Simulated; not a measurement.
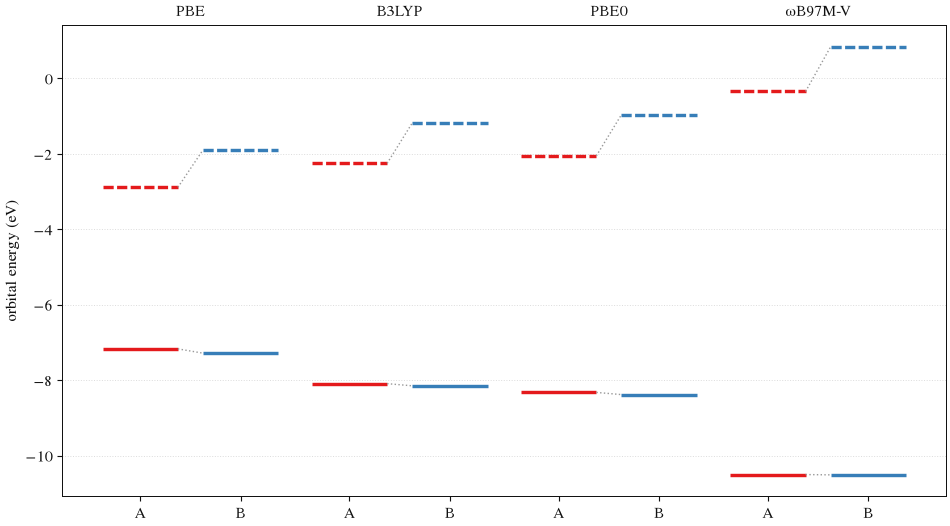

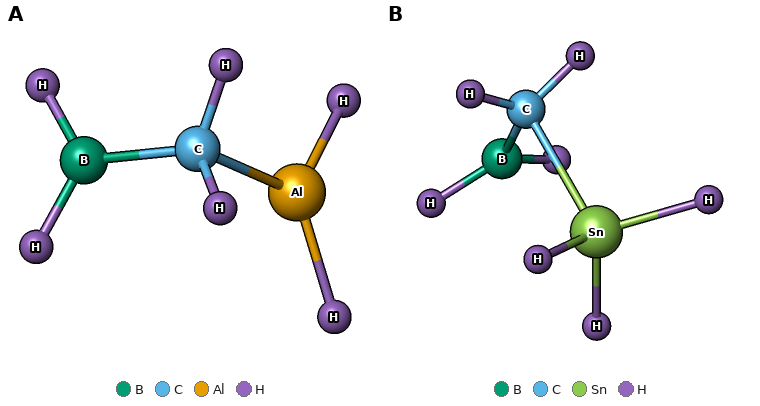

One change: A, CH₆AlB (SMILES B[CH2][AlH2]), becomes B, CH₇BSn (SMILES B[CH2][SnH3]). AlH₂ on C is replaced by SnH₃. HOMO (solid) and LUMO (dashed) computed in def2-TZVPP at PBE0-D4/def2-TZVP geometries, both minima by their frequencies, gas phase. Empty levels above zero depend strongly on the basis.

Q: What does the change do to HOMO and LUMO?

A: PBE: the HOMO falls by 0.11 eV, the LUMO rises by 0.99 eV, and the separation goes from 4.28 to 5.39 eV. B3LYP: the HOMO falls by 0.06 eV, the LUMO rises by 1.07 eV, and the separation goes from 5.84 to 6.97 eV. PBE0: the HOMO falls by 0.06 eV, the LUMO rises by 1.09 eV, and the separation goes from 6.27 to 7.42 eV. ωB97M-V: the HOMO hardly moves, the LUMO rises by 1.19 eV, and the separation goes from 10.16 to 11.35 eV.

Q: Do the functionals agree on the effect?

A: They agree on the direction for both levels; the HOMO shift lies between −0.11 and −0.01 eV and the LUMO shift between 0.99 and 1.19 eV, while the separations themselves differ by up to 6.0 eV between functionals.

Note: core potentials past krypton; spin-orbit coupling is left out, and with Sn it can shift these values.
